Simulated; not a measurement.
CH₂GeO (SMILES [O-][CH]=[GeH]) (charge −1, doublet)

The calculation's input:

```
crystal:
  periodic: [false, false, false]
  atoms:
    - {symbol: C, position_ang: [0.093036, -0.473205, -0.040434]}
    - {symbol: Ge, position_ang: [-1.045611, -0.492874, 1.643800]}
    - {symbol: O, position_ang: [0.202996, 0.362140, -0.966839]}
    - {symbol: H, position_ang: [0.744695, -1.419128, -0.127237]}
    - {symbol: H, position_ang: [-1.748418, 0.956123, 1.344116]}
basis:
  gaussian: {orbitals: def2-TZVPD}
total_charge: -1
magnetization: {spin_polarized: true, initial_magnetization: 1}
hamiltonian: {xc: {name: PBE0}}
output: {forces: true, orbitals: {seedname: orbitals}}
```

Launched as:

```sh
dft run input.yaml --threads 2 --pin off --max-ram 4350MiB --events-out events.jsonl --progress --plain --runs-dir runs
```

Geometry: BLYP-D3(BJ)/def2-SVPD.

Level of theory: isolated molecule in a Gaussian basis; Kohn-Sham density functional theory, functional PBE0.

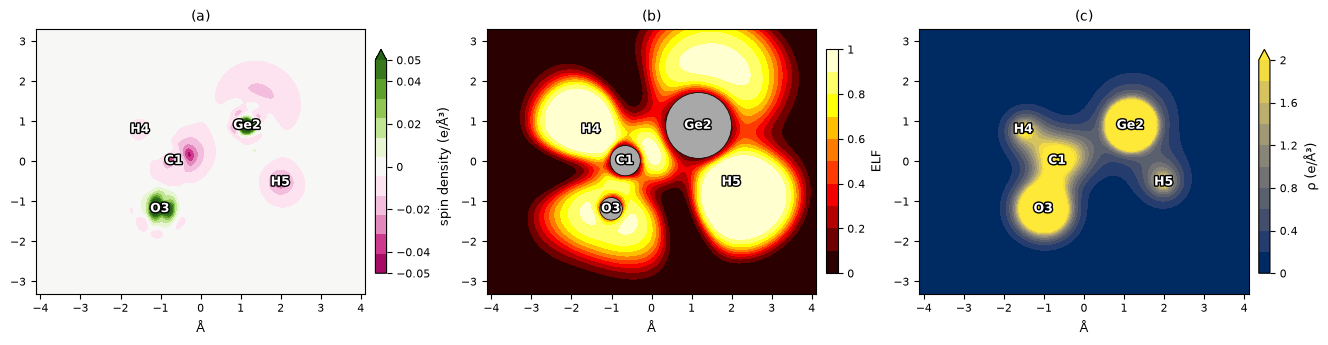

Figure 1. (a) spin density (α minus β); (b) ELF; (c) total electron density on the molecular plane. Grey discs cover the atomic cores in the ELF map.

> What does the map show?

- Atoms in the plane: C, Ge, O and H.
- C–O (1.25 Å): the density is about 3 e/Å³ at the midpoint; the ELF peaks at about 0.85 between the atoms (a polar covalent bond).
- C–Ge (2.03 Å): ρ at the midpoint is about 0.75 e/Å³; the ELF peaks at about 0.95 in the valence shell of C, 0.7 Å from its nucleus, and is about 0.65 at the midpoint.
- C–H (1.15 Å): ρ is about 1.8 e/Å³ halfway; the ELF climbs to about 1 towards the hydrogen, as it does in any bond to H: a covalent bond by its length.
- Ge–H (1.64 Å): ρ is about 0.82 e/Å³ halfway; the ELF climbs to about 1 towards the hydrogen.
- The ELF also peaks beside O3, away from the bonds: non-bonding electrons, paired or unpaired.
- The unpaired spin (1 electron) lies mostly on Ge2 (about 0.7), O3 (about 0.1) and C1 (about 0.1), in electrons by Hirshfeld's partition.

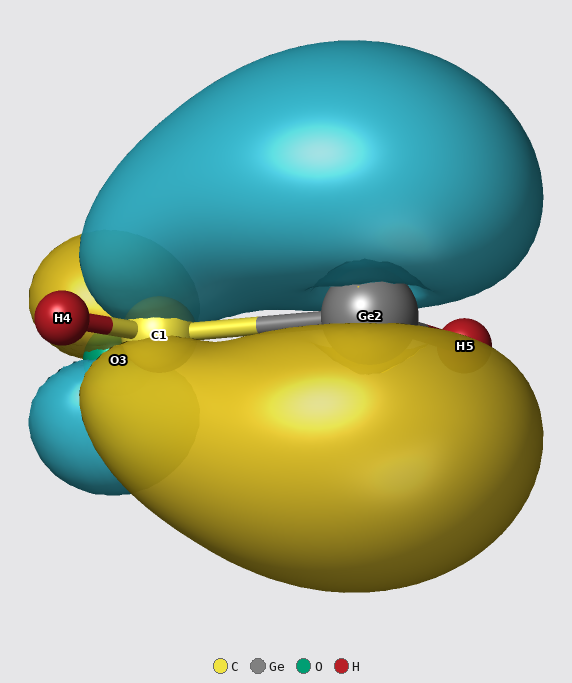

Figure 2. The HOMO (α) at ±0.08 Å⁻³ᐟ² (yellow and cyan are the two phases), seen from one side.

> Where does this orbital lie, and at what energy?

Its weight (Hirshfeld) is mainly on Ge2 (about 70 %), C1 (about 15 %) and O3 (about 10 %); it changes sign across the molecular plane (π type); π-antibonding (a node) across C1–O3. Its energy is −0.03 eV.

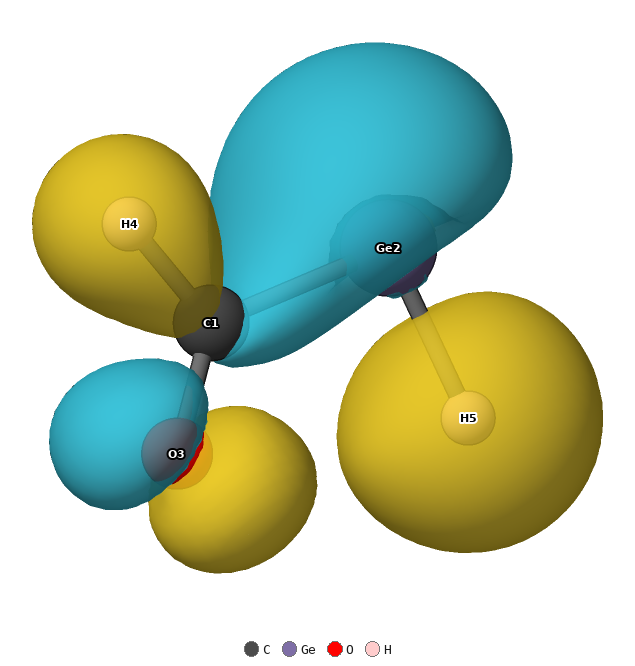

Figure 3. The HOMO−1 (β) at ±0.1 Å⁻³ᐟ² (yellow and cyan are the two phases), seen at a tilt.

> What is the character of this orbital?

It lies mainly on Ge2 (about 40 %), H5 (about 25 %), O3 (about 20 %), C1 (about 10 %) and H4 (about 5 %); it is symmetric in the molecular plane (an in-plane orbital: σ, lone-pair or in-plane π type). Its energy is −1.87 eV.

The run behind this (5 atoms in its input) needed 9.3 s of wall time on 2 threads of Arm Neoverse N1. The host was shared, so the time is rough. The program was a development build.
